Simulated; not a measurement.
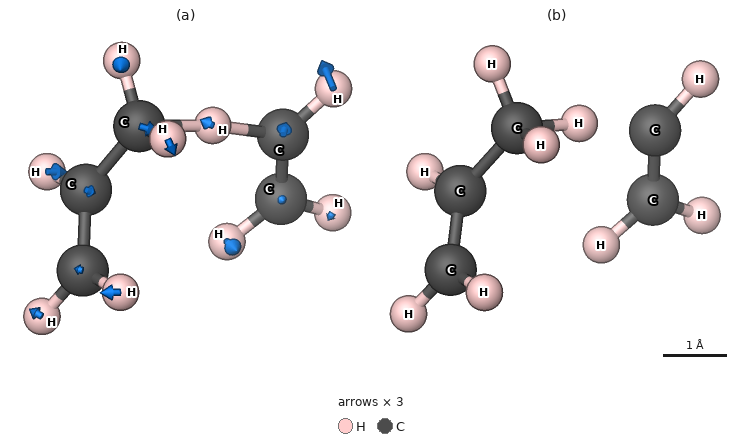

The structure of C$_{5}$H$_{9}$ (multiplicity 2) (coarse preliminary run) before (left) and after (right) a saddle-point search, at one scale. The blue arrows give the displacements, magnified 3 times.

The picture is a ball-and-stick view, seen at a tilt.

The reaction that was planned forms H1–C5 and breaks H1–C2 (atoms numbered from 1 in input order).

Level of theory: UKS PBE0-D4/def2-SVP.

Input file:
```yaml
crystal:
  periodic: [false, false, false]
  atoms:
    - {symbol: H, position_ang: [0.832083, 0.613795, 0.371601]}
    - {symbol: C, position_ang: [1.275604, -0.650377, -0.026608]}
    - {symbol: C, position_ang: [0.114553, -1.492730, -0.111866]}
    - {symbol: C, position_ang: [-0.612647, -1.705445, -1.235940]}
    - {symbol: C, position_ang: [0.235905, 1.823807, 0.713374]}
    - {symbol: C, position_ang: [-1.086960, 1.830622, 0.703872]}
    - {symbol: H, position_ang: [1.971657, -0.821772, 0.801697]}
    - {symbol: H, position_ang: [1.755582, -0.360507, -0.969240]}
    - {symbol: H, position_ang: [-0.225932, -1.960584, 0.820216]}
    - {symbol: H, position_ang: [-1.504193, -2.336519, -1.227047]}
    - {symbol: H, position_ang: [-0.324153, -1.258117, -2.192377]}
    - {symbol: H, position_ang: [0.899001, 2.661090, 0.959516]}
    - {symbol: H, position_ang: [-1.671937, 2.725509, 0.955688]}
    - {symbol: H, position_ang: [-1.658764, 0.931028, 0.437115]}
basis:
  gaussian: {orbitals: def2-SVP}
magnetization: {spin_polarized: true, initial_magnetization: 1}
hamiltonian: {xc: pbe0, dispersion: d4}
saddle:
  f_tol: 0.03
  max_steps: 150
  mode_guess:
    - [-0.7458, 1.7741, 0.5305]
    - [0.3173, -0.9045, -0.2849]
    - [0.0000, 0.0000, 0.0000]
    - [0.0000, 0.0000, 0.0000]
    - [0.4284, -0.8696, -0.2456]
    - [0.0000, 0.0000, 0.0000]
    - [0.0000, 0.0000, 0.0000]
    - [0.0000, 0.0000, 0.0000]
    - [0.0000, 0.0000, 0.0000]
    - [0.0000, 0.0000, 0.0000]
    - [0.0000, 0.0000, 0.0000]
    - [0.0000, 0.0000, 0.0000]
    - [0.0000, 0.0000, 0.0000]
    - [0.0000, 0.0000, 0.0000]
```

**Summarise the run.**

The largest move after the best rigid fit is that of H12, 0.23 Å. Largest moves by element: H 0.23 Å, C 0.11 Å. Near-neighbour distances that change, for instance: H1–C2 1.398 → 1.218 Å, H1–C5 1.392 → 1.533 Å, C2–C3 1.437 → 1.470 Å, C3–C4 1.356 → 1.342 Å. Bond angles that change, for instance: H1–C2–H8 98.3° → 104.6°, H1–C2–H7 97.3° → 103.3°, C6–C5–H12 127.1° → 131.6°. The search converged after 22 steps with a largest force component of 0.00053 eV/Å and a curvature of −6.04 eV/Å² along the mode that it followed.

The run behind this (14 atoms in its input) took 6.2 min (wall time) on one NVIDIA H100 GPU, with 2 threads (processor not recorded). The GPU was shared with other jobs. The program was a development build.
